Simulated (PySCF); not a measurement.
Input

```
{"job": {"kind": "nmr", "xc": "PBE0", "basis": "pcSseg-1"}, "charge": 0, "multiplicity": 1}
Si     1.860012    -1.368088     0.271080
Si     1.096763     0.674046    -0.506687
C     -0.724521     0.959017    -0.025230
C     -1.650866    -0.228546    -0.304534
O     -1.688852    -0.564640     1.083075
C     -1.049406     0.661055     1.441688
H      1.116988    -2.504376    -0.279099
H      3.263263    -1.560452    -0.109945
H      1.803048    -1.482283     1.730383
H      1.126287     0.815504    -1.971623
H      1.816518     1.837364     0.036181
H     -1.106028     1.915372    -0.380915
H     -2.646631     0.042837    -0.675222
H     -1.256531    -1.046546    -0.913858
H     -1.757902     1.357661     1.905711
H     -0.209741     0.501022     2.123775
```

Run with:

```sh
OMP_NUM_THREADS=1 python probes_run.py task.json out
```

Geometry: GFN2-xTB.

Level of theory: PBE0/pcSseg-1, SCF density, gas phase, non-relativistic in PySCF.

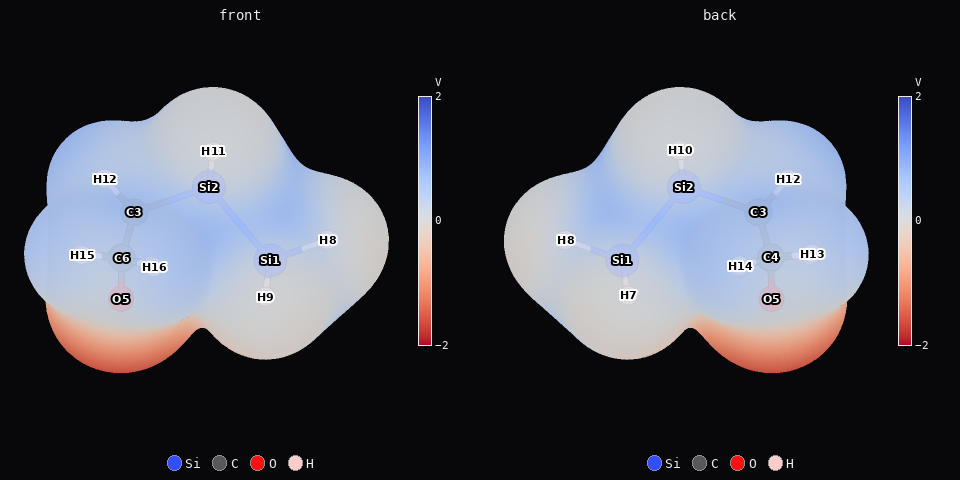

C3H10OSi2 (SMILES [SiH3][SiH2]C1COC1). The electrostatic potential painted on the density surface at 0.001 e/bohr³, seen from the front and from behind; the colour scale runs from red (negative) to blue (positive).

Question: Describe the electrostatic potential map.

Answer: The most negative region (about −1.5 V, or −35 kcal/mol for a unit charge) lies over O5, the most positive (about +0.7 V, or +16 kcal/mol for a unit charge) over the H and Si atoms. O5 is a likely acceptor of a hydrogen bond.

The PBE0/pcSseg-1 NMR shielding run behind this (16 atoms in its input) took 30 s of wall time on one thread of Arm Neoverse V1, with a peak memory of 0.75 GiB. The host was shared with other jobs.
